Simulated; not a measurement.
**Nudged elastic band, with input and output: C₂H₈OSi₂ (part 2 of 2)**

Continued. System: C₂H₈OSi₂. Method: RKS PBE-D4/def2-SVP. It belongs to a series of runs on one base structure; here: band between the two ends.

Geometry of the input (Å):
```
C  -1.6904  0.1856  0.7309
Si 0.1738  0.3752  0.4981
Si 1.1926  -1.6079  -0.2691
C  0.4342  1.6923  -0.9137
O  -0.4542  1.9342  -1.7134
H  -2.1568  0.1674  -0.2752
H  -1.9618  -0.7404  1.2739
H  -2.1024  1.0539  1.2831
H  0.8969  0.8362  1.7405
H  2.6491  -1.3723  -0.5719
H  0.5076  -2.0702  -1.5281
H  1.0875  -2.6996  0.7643
H  1.4442  2.2112  -1.0046
```

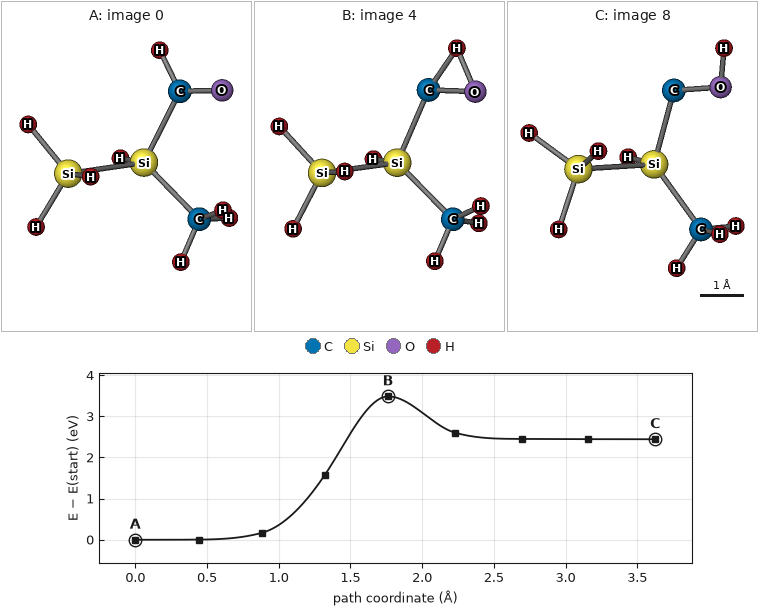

Images of the last band (counted from 0; ball-and-stick, seen at a tilt) above the energy along the path; the line is a cubic interpolation that uses the forces. The highest image is number 4, 3.485 eV above the start and 1.042 eV above the end (the climbing image); the end lies 2.444 eV above the start. The path is 3.62 Å long. The band converged in 22 iterations.

```
Total energy: -19981.34216761 eV, -734.3007808194 hartree
Atom 0 at    -1.655841     0.210063     0.738042 Å, force     0.004153    -0.002880    -0.000736 eV/Å
Atom 1 at     0.232295     0.332964     0.619674 Å, force     0.004361    -0.004447     0.006158 eV/Å
Atom 2 at     1.206791    -1.649285    -0.215343 Å, force    -0.003226    -0.002641    -0.000461 eV/Å
Atom 3 at     0.714358     1.647196    -0.722805 Å, force     0.007731     0.008161    -0.003485 eV/Å
Atom 4 at    -0.250925     1.956035    -1.597293 Å, force    -0.005989    -0.003431     0.001460 eV/Å
Atom 5 at    -2.070429     0.425750    -0.269618 Å, force     0.001183     0.002676    -0.002674 eV/Å
Atom 6 at    -2.006459    -0.790171     1.059483 Å, force    -0.002875     0.001505    -0.002298 eV/Å
Atom 7 at    -2.054703     0.966959     1.442528 Å, force    -0.000414     0.000072    -0.000359 eV/Å
Atom 8 at     0.904350     0.697674     1.917080 Å, force    -0.000402     0.000338     0.000543 eV/Å
Atom 9 at     2.699439    -1.512642    -0.343950 Å, force    -0.000216     0.002998     0.000908 eV/Å
Atom 10 at     0.626835    -1.959014    -1.570742 Å, force    -0.001366    -0.000610     0.000476 eV/Å
Atom 11 at     0.900979    -2.802158     0.706285 Å, force     0.000287    -0.001019     0.000372 eV/Å
Atom 12 at     0.773610     2.442133    -1.748441 Å, force    -0.003227    -0.000722     0.000096 eV/Å
Dipole moment:    -0.147654    -0.033378     0.080590 e Å
this run last wrote the band of iteration 22 to [file]
```

### The last band as extended XYZ (Å, eV, eV/Å)
```
13
Properties=species:S:1:pos:R:3:forces:R:3 image=0 energy=-19984.82760
C    -1.6904    0.1856    0.7309    0.0030   0.0014  -0.0039
Si    0.1738    0.3752    0.4981   -0.0045   0.0035  -0.0031
Si    1.1926   -1.6079   -0.2691    0.0003  -0.0033  -0.0027
C     0.4342    1.6923   -0.9137   -0.0025  -0.0016   0.0012
O    -0.4542    1.9342   -1.7134    0.0045  -0.0010   0.0048
H    -2.1568    0.1674   -0.2752    0.0014   0.0028   0.0016
H    -1.9618   -0.7404    1.2739    0.0003  -0.0009   0.0008
H    -2.1024    1.0539    1.2831   -0.0007  -0.0010   0.0006
H     0.8969    0.8362    1.7405   -0.0002   0.0005   0.0006
H     2.6491   -1.3723   -0.5719    0.0010   0.0002   0.0004
H     0.5076   -2.0702   -1.5281    0.0006  -0.0004   0.0010
H     1.0875   -2.6996    0.7643    0.0000   0.0000   0.0008
H     1.4442    2.2112   -1.0046   -0.0032  -0.0001  -0.0022
13
Properties=species:S:1:pos:R:3:forces:R:3 image=1 energy=-19984.82347
C    -1.6634    0.1918    0.7489   -0.0062   0.0102   0.0020
Si    0.1972    0.3902    0.4950   -0.0095  -0.0273  -0.0066
Si    1.2027   -1.6110   -0.2481    0.0015   0.0130  -0.0004
C     0.3890    1.6810   -0.9559    0.0035   0.0073   0.0054
O    -0.5390    1.8790   -1.7221    0.0045   0.0030  -0.0080
H    -2.1349    0.3229   -0.2470   -0.0084  -0.0075   0.0022
H    -1.9447   -0.7968    1.1597    0.0008  -0.0005   0.0085
H    -2.0553    0.9810    1.4212   -0.0036  -0.0012  -0.0005
H     0.9374    0.8729    1.7192    0.0020   0.0140  -0.0148
H     2.6929   -1.4460   -0.3893    0.0015   0.0005  -0.0095
H     0.6282   -1.9956   -1.5859   -0.0003  -0.0067  -0.0002
H     0.9330   -2.7280    0.7278    0.0038   0.0093   0.0000
H     1.3772    2.2242   -1.1087    0.0105  -0.0142   0.0218
13
Properties=species:S:1:pos:R:3:forces:R:3 image=2 energy=-19984.65995
C    -1.6291    0.2192    0.7242    0.0490   0.0054  -0.0053
Si    0.2549    0.3940    0.5462    0.0028   0.0941  -0.1415
Si    1.2143   -1.6279   -0.2156   -0.0047   0.0410  -0.0280
C     0.4098    1.7124   -0.9537   -0.4493  -0.0063  -0.2162
O    -0.6126    1.8117   -1.6107   -0.4229  -0.0830  -0.1266
H    -2.0611    0.4192   -0.2776    0.0135   0.0006   0.0042
H    -1.9524   -0.7866    1.0599    0.0994   0.0133   0.0150
H    -2.0412    0.9682    1.4305    0.0471   0.0143  -0.0046
H     0.9164    0.7572    1.8586    0.0520   0.1266  -0.1521
H     2.7102   -1.5041   -0.3367    0.0101  -0.0023  -0.0149
H     0.6446   -1.9635   -1.5688    0.0105  -0.0087  -0.0121
H     0.9071   -2.7722    0.7195   -0.0094   0.0614   0.0072
H     1.2594    2.3380   -1.3608    0.6019  -0.2563   0.6748
13
Properties=species:S:1:pos:R:3:forces:R:3 image=3 energy=-19983.24743
C    -1.6450    0.2166    0.7267    0.1758   0.1164  -0.0739
Si    0.2558    0.3546    0.5995    0.3332   0.2617  -0.2565
Si    1.2101   -1.6448   -0.2095   -0.0148   0.0222  -0.0021
C     0.5787    1.7163   -0.8734   -1.6973   0.8623  -1.8993
O    -0.4524    1.8458   -1.5608   -2.5629  -1.3613   0.4969
H    -2.0650    0.4248   -0.2790    0.0705   0.0489  -0.0257
H    -1.9915   -0.7881    1.0527    0.2090   0.0641  -0.0182
H    -2.0570    0.9659    1.4331    0.0586   0.0200  -0.0186
H     0.8993    0.7062    1.9172    0.0340   0.0527  -0.0234
H     2.7043   -1.5079   -0.3337    0.0048  -0.0050  -0.0032
H     0.6367   -1.9594   -1.5662    0.0048   0.0025  -0.0004
H     0.9049   -2.7980    0.7129    0.0018   0.0147   0.0017
H     1.0414    2.4336   -1.6048    3.3825  -0.0992   1.8226
13
Properties=species:S:1:pos:R:3:forces:R:3 image=4 energy=-19981.34213
C    -1.6558    0.2101    0.7380    0.0042  -0.0029  -0.0007
Si    0.2323    0.3330    0.6197    0.0044  -0.0044   0.0062
Si    1.2068   -1.6493   -0.2153   -0.0032  -0.0026  -0.0005
C     0.7144    1.6472   -0.7228    0.0077   0.0082  -0.0035
O    -0.2509    1.9560   -1.5973   -0.0060  -0.0034   0.0015
H    -2.0704    0.4258   -0.2696    0.0012   0.0027  -0.0027
H    -2.0065   -0.7902    1.0595   -0.0029   0.0015  -0.0023
H    -2.0547    0.9670    1.4425   -0.0004   0.0001  -0.0004
H     0.9043    0.6977    1.9171   -0.0004   0.0003   0.0005
H     2.6994   -1.5126   -0.3439   -0.0002   0.0030   0.0009
H     0.6268   -1.9590   -1.5707   -0.0014  -0.0006   0.0005
H     0.9010   -2.8022    0.7063    0.0003  -0.0010   0.0004
H     0.7736    2.4421   -1.7484   -0.0032  -0.0007   0.0001
13
Properties=species:S:1:pos:R:3:forces:R:3 image=5 energy=-19982.22369
C    -1.6837    0.1914    0.7519   -0.0773  -0.0559   0.0465
Si    0.1998    0.3215    0.6343   -0.0902  -0.0296   0.0413
Si    1.2070   -1.6452   -0.2122   -0.0060   0.0047  -0.0001
C     0.8472    1.5832   -0.6134    0.3766  -0.1903   0.3226
O    -0.0371    1.9842   -1.5216    0.6267   0.0884   0.2346
H    -2.0860    0.4090   -0.2600   -0.0443  -0.0484   0.0339
H    -2.0412   -0.8038    1.0744   -0.0991  -0.0414   0.0447
H    -2.0743    0.9601    1.4478   -0.0513  -0.0206   0.0215
H     0.8841    0.6755    1.9293   -0.0548  -0.0650   0.0351
H     2.6992   -1.5123   -0.3394   -0.0034   0.0047   0.0071
H     0.6291   -1.9601   -1.5684    0.0012  -0.0021   0.0011
H     0.8996   -2.8011    0.7066   -0.0027   0.0006  -0.0060
H     0.5764    2.5630   -2.0144   -0.5754   0.3551  -0.7822
13
Properties=species:S:1:pos:R:3:forces:R:3 image=6 energy=-19982.37648
C    -1.6981    0.1596    0.7813    0.0009  -0.0002   0.0014
Si    0.1894    0.3575    0.6222   -0.0077   0.0011   0.0056
Si    1.1884   -1.6124   -0.2338    0.0005   0.0009  -0.0071
C     0.9659    1.5984   -0.6152    0.0105  -0.0045  -0.0035
O     0.0782    2.0408   -1.4911    0.0065  -0.0121  -0.0076
H    -2.1573    0.1731   -0.2281   -0.0042  -0.0102   0.0025
H    -1.9797   -0.7899    1.2800    0.0035   0.0008   0.0095
H    -2.1290    0.9981    1.3653   -0.0020   0.0026  -0.0034
H     0.8418    0.6296    1.9534   -0.0009  -0.0021   0.0032
H     2.6889   -1.5261   -0.2699   -0.0006   0.0009   0.0037
H     0.6851   -1.8795   -1.6300    0.0027   0.0038  -0.0017
H     0.7945   -2.7860    0.6289   -0.0062   0.0050  -0.0029
H     0.5521    2.6024   -2.1482   -0.0030   0.0140   0.0003
13
Properties=species:S:1:pos:R:3:forces:R:3 image=7 energy=-19982.38211
C    -1.7119    0.1400    0.8301    0.0010   0.0004   0.0022
Si    0.1668    0.3732    0.6206   -0.0025  -0.0045  -0.0032
Si    1.1870   -1.5784   -0.2567    0.0029  -0.0037  -0.0032
C     0.9593    1.5716   -0.6382   -0.0032   0.0015  -0.0016
O     0.1033    2.0313   -1.5350    0.0021   0.0027   0.0033
H    -2.1913   -0.0180   -0.1570   -0.0008  -0.0022   0.0012
H    -1.9420   -0.7341    1.4732    0.0005   0.0008   0.0026
H    -2.1669    1.0391    1.2937   -0.0006   0.0006  -0.0007
H     0.8379    0.6586    1.9396    0.0000   0.0013   0.0001
H     2.6846   -1.5566   -0.1290    0.0004   0.0005   0.0023
H     0.8260   -1.7387   -1.7119    0.0017   0.0043  -0.0010
H     0.6596   -2.7855    0.4799   -0.0033   0.0024  -0.0003
H     0.6078    2.5630   -2.1945    0.0019  -0.0041  -0.0015
13
Properties=species:S:1:pos:R:3:forces:R:3 image=8 energy=-19982.38377
C    -1.7320    0.1296    0.8932    0.0033   0.0008  -0.0010
Si    0.1365    0.3905    0.6291   -0.0009  -0.0027   0.0030
Si    1.1933   -1.5310   -0.2797    0.0019  -0.0041  -0.0024
C     0.9425    1.5252   -0.6657   -0.0043  -0.0014   0.0014
O     0.1249    1.9805   -1.5983    0.0087   0.0052  -0.0035
H    -2.2339   -0.0936   -0.0697   -0.0008  -0.0007   0.0012
H    -1.9220   -0.7134    1.5891    0.0006   0.0023  -0.0020
H    -2.1961    1.0417    1.3210   -0.0003  -0.0010  -0.0003
H     0.8344    0.6972    1.9287   -0.0004   0.0002   0.0001
H     2.6640   -1.5872    0.0269   -0.0036   0.0008  -0.0010
H     1.0051   -1.5625   -1.7754    0.0005   0.0006   0.0028
H     0.5382   -2.7683    0.2868    0.0012   0.0039  -0.0006
H     0.6654    2.4569   -2.2713   -0.0059  -0.0041   0.0021
```

### Summary

| quantity | value |
| --- | --- |
| outcome | converged |
| highest image above the start | 3.486 eV |
| highest image above the end | 1.042 eV |
| wall time | 4.5 min (CPU time 8.4 min) |
| peak memory | 0.17 GiB |

### Notes

Whether the highest image is a saddle point, and of what order, was not checked.

Hardware used: 2 threads of Intel Xeon Platinum 8375C (Ice Lake). The host was shared with other jobs. The program was a development build.
